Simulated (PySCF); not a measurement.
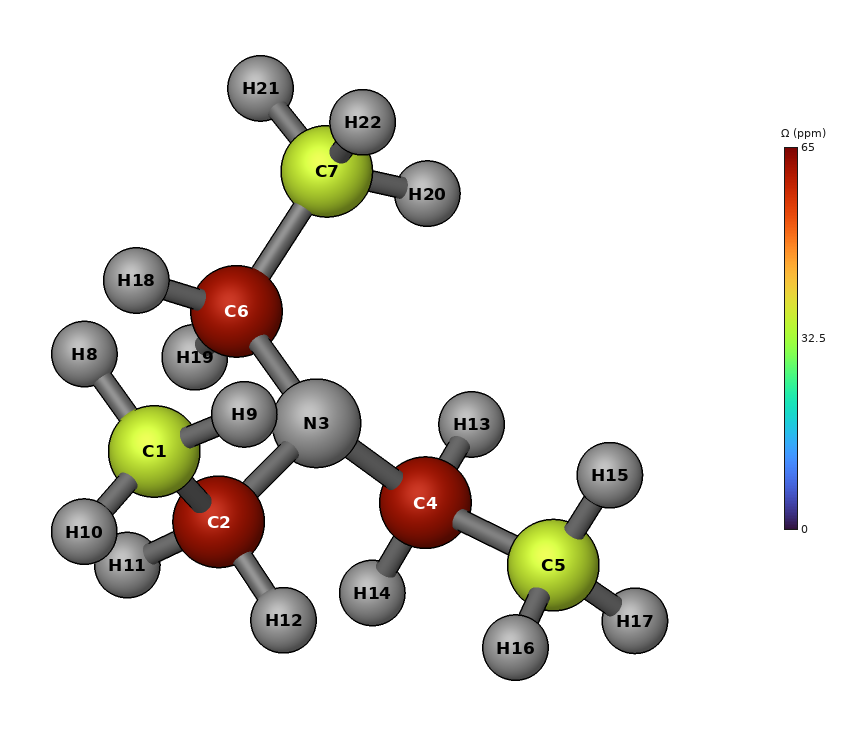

The C atoms are coloured by the span of their shielding tensor. The geometry was computed by an optimisation with PBE0-D3(BJ)/def2-SVP. No frequency run is at hand to confirm it as a minimum. Level of theory: GIAO PBE0/pcSseg-1 NMR shielding, non-relativistic, gas phase (PySCF 2.14.0). Principal shieldings σ11 ≤ σ22 ≤ σ33, span Ω = σ33 − σ11, skew κ = 3(σiso − σ22)/Ω.

Which C atom has the most anisotropic shielding?

Answer. C2, C4, C6, with a span of 61 ppm.

Give the shielding tensors of the C atoms.

```
      atom    σ11    σ22    σ33   σiso     Ω      κ
C1, C5, C7  149.7  169.5  185.9  168.4  36.1  −0.10
C2, C4, C6  108.3  132.6  169.6  136.8  61.4   0.21
```

Shieldings and span in ppm.

The PBE0/pcSseg-1 NMR shielding run behind this (22 atoms in its input) needed 28 s (wall time) on one thread (processor not recorded).
